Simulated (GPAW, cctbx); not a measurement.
# Structure factors of K₂S by PBE, LDA, revPBE and r²SCAN

K₂S in the cubic space group Fm3̄m; a = 7.454 Å. The same cell was run with PBE, LDA, revPBE and r²SCAN in GPAW, and the bars show how far three structure factors of the conventional cell lie from those by PBE. The cell and the atoms were relaxed with PBE first. Core electrons are frozen as in free atoms, for r²SCAN as in those by PBE.

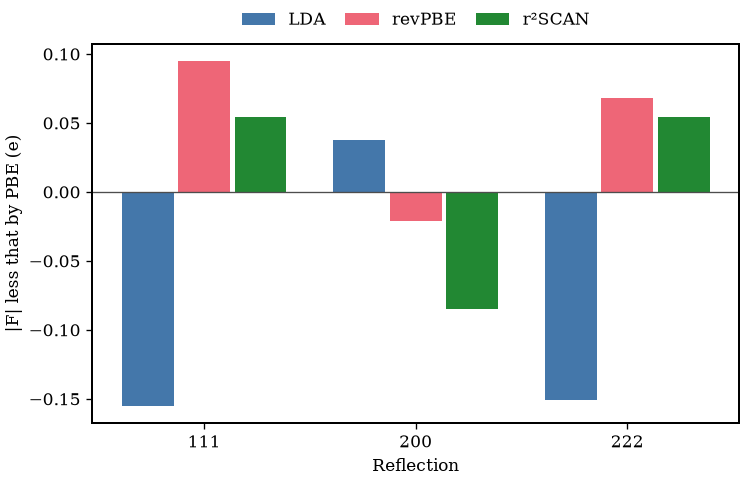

| functional | F(111) (e) | F(200) (e) | F(222) (e) |
| --- | --- | --- | --- |
| PBE | 56.778 | 72.383 | 61.465 |
| LDA | 56.623 | 72.421 | 61.314 |
| revPBE | 56.873 | 72.362 | 61.533 |
| r²SCAN | 56.832 | 72.298 | 61.519 |

The largest difference is −0.155 e, by LDA on 111. For comparison, bonding itself changes |F| of 111 by 2.091 e with PBE, so the choice of functional is a small correction to it.

Unless a measurement is named, the values are calculated.

Measured cost of the runs behind these results (K2S), on shared hosts:

| program | run | level | atoms | k-mesh | cutoff | hardware | runs | wall time |
| --- | --- | --- | --- | --- | --- | --- | --- | --- |
| GPAW | SCF and density | PBE | 3 | 5×5×5 | 450 eV | 4 MPI ranks of Arm Neoverse N1 | 1 | 9.2 s |
| cctbx | structure factors | – | – | – | – | 1 thread of Arm Neoverse N1 | 3 | 0.38 to 0.42 s each |
| GPAW | SCF and density | LDA | 3 | 5×5×5 | 450 eV | 4 MPI ranks of Arm Neoverse N1 | 1 | 8.4 s |
| GPAW | SCF and density | revPBE | 3 | 5×5×5 | 450 eV | 4 MPI ranks of Arm Neoverse N1 | 1 | 9.4 s |
| GPAW | SCF and density | r2SCAN | 3 | 5×5×5 | 450 eV | 4 MPI ranks of Arm Neoverse N1 | 1 | 43 s |

Each time is that of one step. Some steps read the files of earlier runs, which need not all be listed here.
